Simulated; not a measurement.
# Run report: CdP2C, geometry relaxation (part 1 of 3)

System: CdP2C (R3m, 8 atoms in the cell).
Method: DFT, PBEsol, plane waves, PAW, no spin polarisation.

The structure was built on a prototype by a generator; it need not be a known phase.

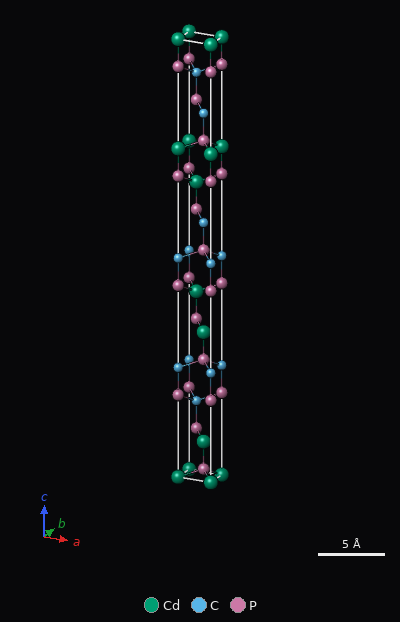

The structure as given in the input (ball-and-stick view of the cell 3 times as large as that of the calculation, set on its symmetry axes, seen slightly off an axis). An atom can appear more than once, as a periodic image.

### Results in brief

```csv
quantity,value
outcome,converged
space group (tolerance 0.01 Å),R3m (160)
electrons treated,68
free energy,−19818.1703 eV
Fermi energy,12.143 eV
pressure,0.00 GPa
final volume,118.70 Å³
largest force (length of the vector) at the end,0.002 eV/Å
final cell,"a = 16.730 Å, b = 16.730 Å, c = 16.730 Å, α = 9.84°, β = 9.84°, γ = 9.84°"
hardware,"4 threads of Intel Xeon @ 2.50GHz (Skylake/Cascade Lake), 32 GiB of memory available, shared host"
wall time,3.2 min (CPU time 12 min)
peak memory,0.71 GiB
```

### The input
```yaml
crystal:
  lattice:
    - [1.7401991629, 1.0047044552, 11.3669333333]
    - [-1.7401991629, 1.0047044552, 11.3669333333]
    - [0.0, -2.0094089103, 11.3669333333]
  atoms:
    - { symbol: Cd, position: [1.0, 0.0, 0.0] }
    - { symbol: Cd, position: [0.25, 0.25, 0.25] }
    - { symbol: C, position: [0.5, 0.5, 0.5] }
    - { symbol: C, position: [0.75, 0.75, 0.75] }
    - { symbol: P, position: [0.3125, 0.3125, 0.3125] }
    - { symbol: P, position: [0.5625, 0.5625, 0.5625] }
    - { symbol: P, position: [0.8125, 0.8125, 0.8125] }
    - { symbol: P, position: [0.0625, 0.0625, 0.0625] }
kpoints:
  mp_grid: { grid: [8, 8, 8] }
hamiltonian:
  xc: pbesol
scf:
  occupations: { method: fermi_dirac, width: 0.03 }
relax:
  f_tol: 0.01
  cell: {}
  max_steps: 120
```

Launch command:
```bash
dft run input.yaml --threads 4 --pin off --max-ram 4608MiB --backend cpu --events-out ev --progress --plain --runs-dir out
```

### Log
```
basis.fft_grid_basis auto: the FFT boxes are laid along the combinations [[1, 0, -1], [0, 1, -1], [0, 0, 1]] of the cell's own vectors, 3.480, 3.480 and 11.543 Å long. The dense box has 24×24×80 points. Along the cell's own vectors, as sized, it would have 80×80×80, 11.11 times as many. Of the 6 symmetry operations that the crystal satisfies within crystal.symmetry.tolerance (time reversal apart; of a slab, those that keep its plane) the dense box along the cell's own vectors carries 6, and the one as laid loses 4 of those. basis.fft_grid_basis: typed keeps the cell's own vectors: state it where this run's energies or levels are differenced outside the engine with another run's, or held beside a run that keeps those vectors.
Engine: dft, x86_64-unknown-linux-gnu
Pseudopotentials: kind: paw
Pseudopotential: Cd, paw, valence charge 20, recommended cutoff 420 eV (normal), Cd.paw
Pseudopotential: C, paw, valence charge 4, recommended cutoff 420 eV (normal), C.paw
Pseudopotential: P, paw, valence charge 5, recommended cutoff 420 eV (normal), P.paw
Functional definition: PBEsol
  exchange = pbesol_x
  correlation = pbesol_c
Crystal: 8 atoms, lattice volume = 119.243 Å³
Basis set: ecut = 420 eV, 2293 PW (Γ), FFT grids on a1−a3, a2−a3, a3, exchange–correlation on 48×48×160 points (8 copies of the dense FFT grid, shifted against one another)
Bands: 42, of which v1, the nominal top of the filled ones, is band 34 counted from 1 (33 counted from 0)
Symmetry: 6 space group operations
Space group: R3m (ITA 160), of the structure as read, at distance tolerance 4.9e-5 Å
k-points: 65 of 512 (time reversal used)
Non-local potential: Cd, projectors of the file, l = 0: 3, l = 1: 2, l = 2: 2, l = 3: 1
Non-local potential: C, projectors of the file, l = 0: 2, l = 1: 2, l = 2: 1
Non-local potential: P, projectors of the file, l = 0: 2, l = 1: 2, l = 2: 2
PAW form: soft (Blöchl's): semilocal exchange-correlation on the pseudo side does not see the compensation charge
PAW frozen core: Cd, regenerated for the run's functional, and the local potential with it (the file was generated under x = pbe(κ = 0.804, μ = 0.2195149727645171), c = pbe(β = 0.06672455060314922))
PAW frozen core: C, regenerated for the run's functional, and the local potential with it (the file was generated under x = pbe(κ = 0.804, μ = 0.2195149727645171), c = pbe(β = 0.06672455060314922))
PAW frozen core: P, regenerated for the run's functional, and the local potential with it (the file was generated under x = pbe(κ = 0.804, μ = 0.2195149727645171), c = pbe(β = 0.06672455060314922))
PAW one-centre angular grid: Cd, 590 points (default); XC on 64 Gauss nodes
PAW one-centre angular grid: C, 110 points (default); XC on 64 Gauss nodes
PAW one-centre angular grid: P, 110 points (default); XC on 64 Gauss nodes
Initial density: superposition of atomic densities (neutral atoms: chi_scale 0, normalization atom), corrected by the library's trained network
Initial wavefunctions: pseudopotential atomic-orbital guess
Functional: x = pbesol(κ = 0.804, μ = 0.12345679012345678), c = pbesol(β = 0.046)
SCF iter   1: F=—  HF=-19808.505643 eV  |F-HF|=—  |Δ(HF+E_count)|=         —  Δρ=1.05e-2  dr2=6.85e-1  ethr=1.77e-3  ⟨swp⟩=9.0  Hψ=13354  notcnv=0  defer=14
preconditioner: auto → Kerker (q_TF=auto, 2.484 Å⁻¹)  [metal: Δε(μ)=0.013 eV  Ē_g=10.729 eV  σ=0.030 eV  W_gap=0.11  n_scr=38 (ndim 8)  ℏωp=24.5 eV  f_vac=0.002  D(μ)=2.96/eV (n_scr^D=18)]
SCF iter   2: F=—  HF=-19808.459265 eV  |F-HF|=—  |Δ(HF+E_count)|=   4.64e-2  Δρ=4.20e-3  dr2=1.42e-1  ethr=1.01e-3  ⟨swp⟩=1.8  Hψ=3368  notcnv=0  defer=92
SCF iter   3: F=—  HF=-19808.447429 eV  |F-HF|=—  |Δ(HF+E_count)|=   1.18e-2  Δρ=1.60e-3  dr2=2.47e-2  ethr=2.09e-4  ⟨swp⟩=2.5  Hψ=3175  notcnv=0  defer=106
SCF iter   4: F=—  HF=-19808.444760 eV  |F-HF|=—  |Δ(HF+E_count)|=   2.67e-3  Δρ=6.13e-4  dr2=1.28e-3  ethr=3.63e-5  ⟨swp⟩=2.4  Hψ=3249  notcnv=0  defer=106
SCF iter   5: F=—  HF=-19808.444651 eV  |F-HF|=—  |Δ(HF+E_count)|=   1.09e-4  Δρ=2.97e-4  dr2=3.07e-4  ethr=1.88e-6  ⟨swp⟩=2.1  Hψ=3439  notcnv=0  defer=106
SCF iter   6: F=—  HF=-19808.444639 eV  |F-HF|=—  |Δ(HF+E_count)|=   1.16e-5  Δρ=1.15e-4  dr2=2.06e-5  ethr=4.51e-7  ⟨swp⟩=2.6  Hψ=4181  notcnv=0  defer=106
SCF iter   7: F=—  HF=-19808.444640 eV  |F-HF|=—  |Δ(HF+E_count)|=   4.48e-7  Δρ=3.63e-5  dr2=5.63e-6  ethr=3.03e-8  ⟨swp⟩=2.0  Hψ=4112  notcnv=0  defer=106
SCF iter   8: F=—  HF=-19808.444640 eV  |F-HF|=—  |Δ(HF+E_count)|=   2.70e-7  Δρ=1.25e-5  dr2=6.58e-7  ethr=8.29e-9  ⟨swp⟩=2.6  Hψ=4108  notcnv=0  defer=106
SCF iter   9: F=—  HF=-19808.444640 eV  |F-HF|=—  |Δ(HF+E_count)|=   8.30e-8  Δρ=7.80e-6  dr2=1.11e-7  ethr=1.47e-10  ⟨swp⟩=5.1  Hψ=9733  notcnv=0
SCF iter  10: F=-19808.444640 eV  HF=-19808.444640 eV  |F-HF|=2.30e-8  |Δ(HF+E_count)|=   1.26e-9  Δρ=3.35e-6  dr2=3.27e-8  ethr=1.47e-10  ⟨swp⟩=4.1  Hψ=8735  notcnv=0
SCF 1 converged in 10 iterations: F = -19808.444640 eV  dr2 = 3.27e-8
  greatest PAW one-centre occupation: 1.000 electrons in one spin orbital (limit 2), on the Cd atom at site 1 (counted from 0), in its partial waves of l = 0
relax step   1: F+E_penalty+E_count = -19808.44464019 eV  Δ(F+E_penalty+E_count) = +0.000e0 eV  max|allowed force component| = 7.181e0 eV/Å  Δτ_max = 0.0000 Å  P = +31.144 GPa  Ω = 119.243 Å³  (10 SCF iters, dr2 threshold 1.00e-7 eV, accepted)
Crystal: 8 atoms, lattice volume = 128.177 Å³
Basis set: ecut = 420 eV, 2457 PW (Γ), FFT grids on a1−a3, a2−a3, a3, exchange–correlation on 48×48×160 points (8 copies of the dense FFT grid, shifted against one another)
Initial density: handed on by an earlier stage of this run
Initial wavefunctions: those handed on with the density
SCF iter   1: F=—  HF=-19812.163974 eV  |F-HF|=—  |Δ(HF+E_count)|=         —  Δρ=1.87e-2  dr2=2.18e0  ethr=3.10e-3  ⟨swp⟩=9.2  Hψ=11505  notcnv=0
preconditioner: auto → Kerker (q_TF=auto, 2.455 Å⁻¹)  [metal: Δε(μ)=0.036 eV  Ē_g=10.086 eV  σ=0.030 eV  W_gap=0.29  n_scr=38 (ndim 8)  ℏωp=23.7 eV  f_vac=0.001  D(μ)=3.35/eV (n_scr^D=26)]
SCF iter   2: F=—  HF=-19812.027293 eV  |F-HF|=—  |Δ(HF+E_count)|=   1.37e-1  Δρ=8.80e-3  dr2=3.66e-1  ethr=3.10e-3  ⟨swp⟩=1.0  Hψ=3250  notcnv=0  defer=4
SCF iter   3: F=—  HF=-19811.993023 eV  |F-HF|=—  |Δ(HF+E_count)|=   3.43e-2  Δρ=2.73e-3  dr2=7.44e-2  ethr=5.38e-4  ⟨swp⟩=2.5  Hψ=3193  notcnv=0  defer=112
SCF iter   4: F=—  HF=-19811.987216 eV  |F-HF|=—  |Δ(HF+E_count)|=   5.81e-3  Δρ=1.14e-3  dr2=1.20e-2  ethr=1.09e-4  ⟨swp⟩=2.7  Hψ=3683  notcnv=0  defer=118
SCF iter   5: F=—  HF=-19811.986099 eV  |F-HF|=—  |Δ(HF+E_count)|=   1.12e-3  Δρ=7.34e-4  dr2=4.53e-3  ethr=1.76e-5  ⟨swp⟩=1.9  Hψ=2877  notcnv=0  defer=118
SCF iter   6: F=—  HF=-19811.985730 eV  |F-HF|=—  |Δ(HF+E_count)|=   3.69e-4  Δρ=2.12e-4  dr2=2.12e-4  ethr=6.66e-6  ⟨swp⟩=2.0  Hψ=2887  notcnv=0  defer=118
SCF iter   7: F=—  HF=-19811.985730 eV  |F-HF|=—  |Δ(HF+E_count)|=   7.29e-7  Δρ=1.18e-4  dr2=4.22e-5  ethr=3.11e-7  ⟨swp⟩=2.9  Hψ=4555  notcnv=0  defer=118
SCF iter   8: F=—  HF=-19811.985727 eV  |F-HF|=—  |Δ(HF+E_count)|=   2.45e-6  Δρ=3.86e-5  dr2=4.30e-6  ethr=6.21e-8  ⟨swp⟩=2.4  Hψ=4252  notcnv=0  defer=118
SCF iter   9: F=-19811.985727 eV  HF=-19811.985727 eV  |F-HF|=2.60e-7  |Δ(HF+E_count)|=   1.42e-7  Δρ=1.17e-5  dr2=4.44e-7  ethr=1.18e-9  ⟨swp⟩=5.0  Hψ=9751  notcnv=0
SCF 2 converged in 9 iterations: F = -19811.985727 eV  dr2 = 4.44e-7
relax step   2: F+E_penalty+E_count = -19811.98572696 eV  Δ(F+E_penalty+E_count) = -3.541e0 eV  max|allowed force component| = 5.240e0 eV/Å  Δτ_max = 0.1947 Å  P = +12.428 GPa  Ω = 128.177 Å³  energy of the carried Pulay correction = -6.157e-3 eV  (9 SCF iters, dr2 threshold 8.00e-7 eV, accepted)
[... from here on the SCF iterations and repeated set-up lines of each step are left out, up to the last step ...]
SCF 3 converged in 9 iterations: F = -19813.695764 eV  dr2 = 4.39e-7
relax step   3: F+E_penalty+E_count = -19813.69576438 eV  Δ(F+E_penalty+E_count) = -1.710e0 eV  max|allowed force component| = 3.312e0 eV/Å  Δτ_max = 0.1947 Å  P = +5.738 GPa  Ω = 131.665 Å³  energy of the carried Pulay correction = -8.442e-3 eV  (9 SCF iters, dr2 threshold 8.00e-7 eV, accepted)
SCF 4 converged in 9 iterations: F = -19814.815915 eV  dr2 = 5.10e-7
relax step   4: F+E_penalty+E_count = -19814.81591501 eV  Δ(F+E_penalty+E_count) = -1.120e0 eV  max|allowed force component| = 1.465e0 eV/Å  Δτ_max = 0.1948 Å  P = +2.716 GPa  Ω = 133.091 Å³  energy of the carried Pulay correction = -9.358e-3 eV  (9 SCF iters, dr2 threshold 8.00e-7 eV, accepted)
SCF 5 converged in 9 iterations: F = -19815.483204 eV  dr2 = 2.37e-7
relax step   5: F+E_penalty+E_count = -19815.48320429 eV  Δ(F+E_penalty+E_count) = -6.673e-1 eV  max|allowed force component| = 1.240e0 eV/Å  Δτ_max = 0.1685 Å  P = +0.302 GPa  Ω = 129.299 Å³  energy of the carried Pulay correction = -6.899e-3 eV  (9 SCF iters, dr2 threshold 8.00e-7 eV, accepted)
SCF 6 converged in 9 iterations: F = -19815.761369 eV  dr2 = 5.61e-7
relax step   6: F+E_penalty+E_count = -19815.76136941 eV  Δ(F+E_penalty+E_count) = -2.782e-1 eV  max|allowed force component| = 1.351e0 eV/Å  Δτ_max = 0.1948 Å  P = +1.287 GPa  Ω = 123.857 Å³  energy of the carried Pulay correction = -3.236e-3 eV  (9 SCF iters, dr2 threshold 8.00e-7 eV, accepted)
SCF 7 converged in 8 iterations: F = -19815.815704 eV  dr2 = 1.38e-7
relax step   7: F+E_penalty+E_count = -19815.81570425 eV  Δ(F+E_penalty+E_count) = -5.433e-2 eV  max|allowed force component| = 7.776e-1 eV/Å  Δτ_max = 0.0350 Å  P = +0.384 GPa  Ω = 123.020 Å³  energy of the carried Pulay correction = -2.658e-3 eV  (8 SCF iters, dr2 threshold 8.00e-7 eV, accepted)
SCF 8 converged in 8 iterations: F = -19815.861120 eV  dr2 = 1.94e-7
relax step   8: F+E_penalty+E_count = -19815.86111952 eV  Δ(F+E_penalty+E_count) = -4.542e-2 eV  max|allowed force component| = 5.763e-1 eV/Å  Δτ_max = 0.0250 Å  P = +0.006 GPa  Ω = 122.916 Å³  energy of the carried Pulay correction = -2.586e-3 eV  (8 SCF iters, dr2 threshold 8.00e-7 eV, accepted)
SCF 9 converged in 9 iterations: F = -19816.090289 eV  dr2 = 7.48e-8
relax step   9: F+E_penalty+E_count = -19816.09028891 eV  Δ(F+E_penalty+E_count) = -2.292e-1 eV  max|allowed force component| = 1.118e0 eV/Å  Δτ_max = 0.0788 Å  P = +0.973 GPa  Ω = 119.233 Å³  energy of the carried Pulay correction = +7.108e-6 eV  (9 SCF iters, dr2 threshold 8.00e-7 eV, accepted)
SCF 10 converged in 8 iterations: F = -19816.512006 eV  dr2 = 6.29e-7
relax step  10: F+E_penalty+E_count = -19816.51200559 eV  Δ(F+E_penalty+E_count) = -4.217e-1 eV  max|allowed force component| = 1.425e0 eV/Å  Δτ_max = 0.0923 Å  P = +1.058 GPa  Ω = 115.357 Å³  energy of the carried Pulay correction = +2.824e-3 eV  (8 SCF iters, dr2 threshold 8.00e-7 eV, accepted)
SCF 11 converged in 10 iterations: F = -19816.858532 eV  dr2 = 1.28e-7
relax step  11: F+E_penalty+E_count = -19816.85853195 eV  Δ(F+E_penalty+E_count) = -3.465e-1 eV  max|allowed force component| = 1.392e0 eV/Å  Δτ_max = 0.0871 Å  P = +1.310 GPa  Ω = 113.521 Å³  energy of the carried Pulay correction = +4.191e-3 eV  (10 SCF iters, dr2 threshold 8.00e-7 eV, accepted)
SCF 12 converged in 8 iterations: F = -19817.058789 eV  dr2 = 6.62e-7
relax step  12: F+E_penalty+E_count = -19817.05878869 eV  Δ(F+E_penalty+E_count) = -2.003e-1 eV  max|allowed force component| = 3.890e-1 eV/Å  Δτ_max = 0.1070 Å  P = -2.286 GPa  Ω = 113.980 Å³  energy of the carried Pulay correction = +3.848e-3 eV  (8 SCF iters, dr2 threshold 8.00e-7 eV, accepted)
SCF 13 converged in 10 iterations: F = -19816.866020 eV  dr2 = 4.44e-7
relax step  13: F+E_penalty+E_count = -19816.86602008 eV  Δ(F+E_penalty+E_count) = +1.928e-1 eV  max|allowed force component| = 4.831e-1 eV/Å  Δτ_max = 0.1218 Å  P = +7.772 GPa  Ω = 104.947 Å³  energy of the carried Pulay correction = +1.087e-2 eV  (10 SCF iters, dr2 threshold 8.00e-7 eV, rejected (line search))
SCF 14 converged in 12 iterations: F = -19817.138199 eV  dr2 = 1.85e-11
relax step  14: F+E_penalty+E_count = -19817.13819855 eV  Δ(F+E_penalty+E_count) = -7.941e-2 eV  max|allowed force component| = 2.134e-1 eV/Å  Δτ_max = 0.0861 Å  P = +0.618 GPa  Ω = 111.282 Å³  energy of the carried Pulay correction = +5.888e-3 eV  (12 SCF iters, accepted)
SCF 15 converged in 10 iterations: F = -19817.155559 eV  dr2 = 1.08e-8
relax step  15: F+E_penalty+E_count = -19817.15555938 eV  Δ(F+E_penalty+E_count) = -1.736e-2 eV  max|allowed force component| = 1.597e-1 eV/Å  Δτ_max = 0.0754 Å  P = -1.665 GPa  Ω = 112.059 Å³  energy of the carried Pulay correction = +5.295e-3 eV  (10 SCF iters, dr2 threshold 8.00e-7 eV, accepted)
SCF 16 converged in 8 iterations: F = -19817.164821 eV  dr2 = 1.56e-7
relax step  16: F+E_penalty+E_count = -19817.16482090 eV  Δ(F+E_penalty+E_count) = -9.262e-3 eV  max|allowed force component| = 4.239e-2 eV/Å  Δτ_max = 0.0148 Å  P = +0.088 GPa  Ω = 111.022 Å³  energy of the carried Pulay correction = +6.088e-3 eV  (8 SCF iters, dr2 threshold 8.00e-7 eV, accepted)
SCF 17 converged in 7 iterations: F = -19817.165093 eV  dr2 = 1.55e-8
relax step  17: F+E_penalty+E_count = -19817.16509313 eV  Δ(F+E_penalty+E_count) = -2.722e-4 eV  max|allowed force component| = 1.376e-2 eV/Å  Δτ_max = 0.0061 Å  P = +0.020 GPa  Ω = 111.063 Å³  energy of the carried Pulay correction = +6.056e-3 eV  (7 SCF iters, dr2 threshold 1.38e-7 eV, accepted)
SCF 18 converged in 6 iterations: F = -19817.165094 eV  dr2 = 6.78e-9
relax step  18: F+E_penalty+E_count = -19817.16509423 eV  Δ(F+E_penalty+E_count) = -1.096e-6 eV  max|allowed force component| = 2.361e-2 eV/Å  Δτ_max = 0.0028 Å  P = -0.027 GPa  Ω = 111.064 Å³  energy of the carried Pulay correction = +6.055e-3 eV  (6 SCF iters, dr2 threshold 1.18e-8 eV, accepted)
SCF 19 converged in 5 iterations: F = -19817.165110 eV  dr2 = 1.40e-8
relax step  19: F+E_penalty+E_count = -19817.16511041 eV  Δ(F+E_penalty+E_count) = -1.618e-5 eV  max|allowed force component| = 1.825e-2 eV/Å  Δτ_max = 0.0014 Å  P = +0.000 GPa  Ω = 111.070 Å³  energy of the carried Pulay correction = +6.050e-3 eV  (5 SCF iters, dr2 threshold 3.49e-8 eV, accepted)
SCF 20 converged in 5 iterations: F = -19817.165123 eV  dr2 = 1.15e-8
relax step  20: F+E_penalty+E_count = -19817.16512329 eV  Δ(F+E_penalty+E_count) = -1.288e-5 eV  max|allowed force component| = 1.562e-3 eV/Å  Δτ_max = 0.0005 Å  P = +0.002 GPa  Ω = 111.065 Å³  energy of the carried Pulay correction = +6.054e-3 eV  (5 SCF iters, dr2 threshold 2.08e-8 eV, accepted)
SCF 21 converged in 10 iterations: F = -19817.715286 eV  dr2 = 1.37e-11
relax step  21: F+E_penalty+E_count = -19817.71528640 eV  Δ(F+E_penalty+E_count) = -5.502e-1 eV  max|allowed force component| = 1.410e-1 eV/Å  Δτ_max = 0.0000 Å  P = +4.946 GPa  Ω = 111.065 Å³  stress off target by 1.40e1 GPa  SCF on the basis re-selected at this cell (its energy is not comparable with the rows above)  (10 SCF iters)
SCF 22 converged in 9 iterations: F = -19817.963533 eV  dr2 = 9.53e-8
relax step  22: F+E_penalty+E_count = -19817.96353307 eV  Δ(F+E_penalty+E_count) = -2.482e-1 eV  max|allowed force component| = 1.522e-1 eV/Å  Δτ_max = 0.0439 Å  P = +4.299 GPa  Ω = 111.893 Å³  energy of the carried Pulay correction = -7.341e-4 eV  (9 SCF iters, dr2 threshold 8.00e-7 eV, accepted)
SCF 23 converged in 9 iterations: F = -19818.120688 eV  dr2 = 3.56e-7
relax step  23: F+E_penalty+E_count = -19818.12068783 eV  Δ(F+E_penalty+E_count) = -1.572e-1 eV  max|allowed force component| = 1.529e-1 eV/Å  Δτ_max = 0.0557 Å  P = +0.673 GPa  Ω = 116.366 Å³  energy of the carried Pulay correction = -4.370e-3 eV  (9 SCF iters, dr2 threshold 8.00e-7 eV, accepted)
SCF 24 converged in 8 iterations: F = -19818.135372 eV  dr2 = 1.53e-7
relax step  24: F+E_penalty+E_count = -19818.13537225 eV  Δ(F+E_penalty+E_count) = -1.468e-2 eV  max|allowed force component| = 1.929e-1 eV/Å  Δτ_max = 0.0531 Å  P = -0.030 GPa  Ω = 117.958 Å³  energy of the carried Pulay correction = -5.628e-3 eV  (8 SCF iters, dr2 threshold 8.00e-7 eV, accepted)
SCF 25 converged in 8 iterations: F = -19818.135522 eV  dr2 = 2.91e-7
relax step  25: F+E_penalty+E_count = -19818.13552192 eV  Δ(F+E_penalty+E_count) = -1.497e-4 eV  max|allowed force component| = 6.420e-1 eV/Å  Δτ_max = 0.0454 Å  P = +0.156 GPa  Ω = 117.868 Å³  energy of the carried Pulay correction = -5.598e-3 eV  (8 SCF iters, dr2 threshold 8.00e-7 eV, accepted)
SCF 26 converged in 7 iterations: F = -19818.153517 eV  dr2 = 3.00e-7
```
